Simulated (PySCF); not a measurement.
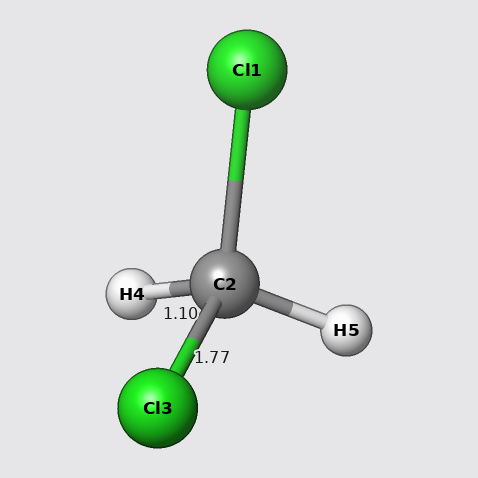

Bond lengths are marked in Å; every bond is drawn as one stick. Computed geometry: PBE0-D3(BJ)/def2-SVP optimisation. No frequency run is at hand to confirm it as a minimum.

> Which of the marked bonds are single, double, triple or aromatic?

C2–Cl3 single; C2–H4 single.

> Give the structure as SMILES.

ClCCl

Cost: the PBE0-D3(BJ)/def2-SVP geometry optimisation behind this (5 atoms in its input) took 5.2 s of wall time on one thread (processor not recorded).
